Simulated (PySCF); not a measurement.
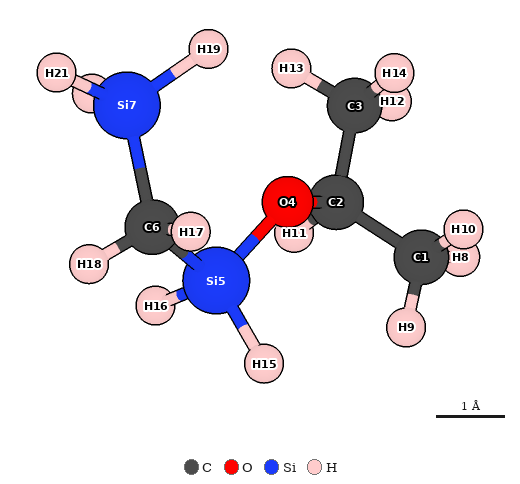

Fig. 1: The structure (ball-and-stick view, seen at a tilt; atoms are numbered from 1 in the order of the input). Bond lengths as drawn: C–C 1.52 Å, C–H 1.10 to 1.11 Å, C–O 1.42 Å, C–Si 1.87 to 1.89 Å, H–Si 1.49 to 1.50 Å and O–Si 1.67 Å.

**Run report: C4H14OSi2, NMR shielding calculation**

C4H14OSi2, SMILES CC(C)O[SiH2]C[SiH3], computed with GIAO PBE0/pcSseg-1 NMR shielding, non-relativistic, IEF-PCM water (PySCF 2.14.0).

The geometry comes from this level: PBE0-D3(BJ)/def2-SVP. It belongs to a series of runs on one base structure; here: solvent water. Figures and captions count atoms from 1; the log counts them from 0 in places.

## The input
```
{"job": {"kind": "nmr", "xc": "PBE0", "basis": "pcSseg-1", "solvent": "water", "pop": false}, "charge": 0, "multiplicity": 1}
C     -2.467179     0.242594    -0.936362
C     -1.402790    -0.611038    -0.267750
C     -1.866474    -1.197917     1.050577
O     -0.244263     0.160599    -0.008442
Si     0.989068     0.482993    -1.082854
C      2.398268     1.107958    -0.031777
Si     2.527714     0.187861     1.610777
H     -3.379684    -0.342501    -1.126094
H     -2.112315     0.640224    -1.899252
H     -2.725628     1.095434    -0.289667
H     -1.136696    -1.444538    -0.950174
H     -2.764324    -1.818217     0.912525
H     -1.073788    -1.818251     1.492937
H     -2.102352    -0.388529     1.758511
H      0.575744     1.482915    -2.118407
H      1.364488    -0.784052    -1.791523
H      2.264067     2.182068     0.178668
H      3.343215     1.000559    -0.590869
H      1.455784     0.620829     2.552598
H      2.424598    -1.288771     1.395605
H      3.853152     0.466040     2.249460
```

The first line tells a small driver script what to run in PySCF; the rest is the geometry in Å.

Machine: 1 CPU thread, shared host.

Run as:
```bash
OMP_NUM_THREADS=1 python <driver script> task.json out
```

## Log
```
coarse grid: 17360 points
cycle   1  E = -814.3709692680  dE =  3.059e-01  |g| = 7.355e-01  |ddm| = 3.844e+00
cycle   2  E = -814.2463082792  dE =  1.247e-01  |g| = 1.091e+00  |ddm| = 1.567e+00
cycle   3  E = -814.4761997558  dE = -2.299e-01  |g| = 1.270e-01  |ddm| = 1.095e+00
cycle   4  E = -814.4790868942  dE = -2.887e-03  |g| = 3.782e-02  |ddm| = 1.130e-01
cycle   5  E = -814.4794246036  dE = -3.377e-04  |g| = 6.982e-03  |ddm| = 3.403e-02
cycle   6  E = -814.4794351782  dE = -1.057e-05  |g| = 2.588e-03  |ddm| = 7.885e-03
cycle   7  E = -814.4794368328  dE = -1.655e-06  |g| = 2.602e-04  |ddm| = 2.159e-03
final grid: 155104 points
cycle   8  E = -814.5312091049  dE = -2.597e-05  |g| = 1.069e-02  |ddm| = 2.386e-02
cycle   9  E = -814.5311879857  dE =  2.112e-05  |g| = 1.511e-02  |ddm| = 1.739e-02
cycle  10  E = -814.5312326083  dE = -4.462e-05  |g| = 1.485e-03  |ddm| = 1.052e-02
cycle  11  E = -814.5312330587  dE = -4.504e-07  |g| = 1.633e-04  |ddm| = 1.360e-03
cycle  12  E = -814.5312330638  dE = -5.044e-09  |g| = 4.974e-05  |ddm| = 1.816e-04
cycle  13  E = -814.5312330643  dE = -4.700e-10  |g| = 1.730e-05  |ddm| = 5.280e-05
```

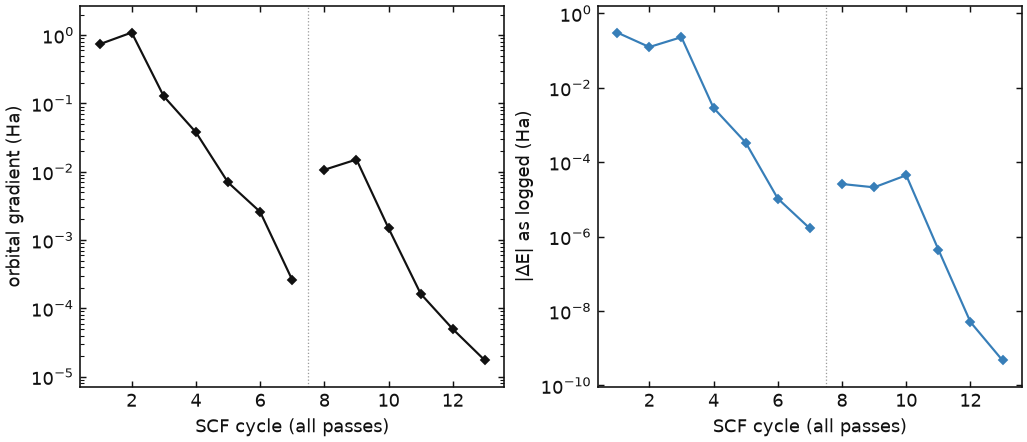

Fig. 2: Convergence of the self-consistent field: orbital gradient and size of the energy change against the SCF cycle. The dotted line marks the change from a coarse to the final integration grid. The first 7 cycles use a coarse grid, the final grid takes over at cycle 8, and the field converges after 13 cycles in all.

```
converged SCF energy = -814.5312330643

GIAO shielding tensors (ppm)
atom      isotropic    diamagn.    paramagn.     s11        s22        s33       span
  0 C      159.588     248.633     -89.045    142.934    151.465    184.366     41.432
  1 C      114.485     239.652    -125.168     86.603     99.278    157.572     70.969
  2 C      158.175     248.678     -90.503    139.467    150.564    184.493     45.026
  3 O      269.409     404.272    -134.863    248.881    262.615    296.732     47.851
  4 Si     362.855     882.738    -519.883    306.241    357.449    424.875    118.634
  5 C      196.295     260.561     -64.265    184.146    197.210    207.529     23.383
  6 Si     420.149     879.806    -459.657    397.477    401.514    461.456     63.979
  7 H       30.129      28.448       1.681     25.883     27.643     36.860     10.978
  8 H       29.680      30.427      -0.746     25.090     28.738     35.213     10.123
  9 H       30.246      30.330      -0.084     27.549     28.395     34.794      7.245
 10 H       27.361      31.745      -4.384     24.585     26.853     30.646      6.060
 11 H       30.168      28.898       1.270     25.827     27.779     36.898     11.071
 12 H       29.827      31.233      -1.406     25.698     28.631     35.151      9.454
 13 H       30.151      30.793      -0.642     27.816     28.249     34.389      6.573
 14 H       26.140      30.984      -4.844     21.932     25.372     31.115      9.183
 15 H       26.505      31.612      -5.107     23.314     25.162     31.038      7.725
 16 H       30.714      31.510      -0.796     26.406     27.524     38.210     11.803
 17 H       31.317      29.206       2.111     26.164     27.695     40.091     13.927
 18 H       27.429      30.393      -2.963     23.790     26.837     31.661      7.871
 19 H       27.422      30.038      -2.616     24.106     26.518     31.643      7.537
 20 H       27.309      28.117      -0.808     23.742     24.982     33.202      9.459
```

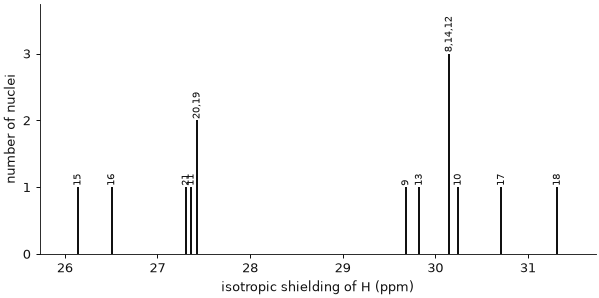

Fig. 3: Isotropic shieldings of the hydrogen nuclei in this fixed geometry, labelled by atom number; shielding grows to the right, so chemical shift grows to the left. The least shielded is H15 (26.1 ppm), the most shielded H18 (31.3 ppm).

## Summary

- outcome: converged
- total energy: −814.531233 hartree
- HOMO: −7.92 eV
- LUMO: 0.75 eV
- dipole moment: 1.42 D
- isotropic shielding, C: 114.5 to 196.3 ppm
- isotropic shielding, O: 269.4 ppm
- isotropic shielding, Si: 362.9 to 420.1 ppm
- isotropic shielding, H: 26.1 to 31.3 ppm
- wall time: 34 s
- peak memory: 1.2 GiB

Hardware used: one thread of Arm Neoverse V1. The machine was shared with other jobs.
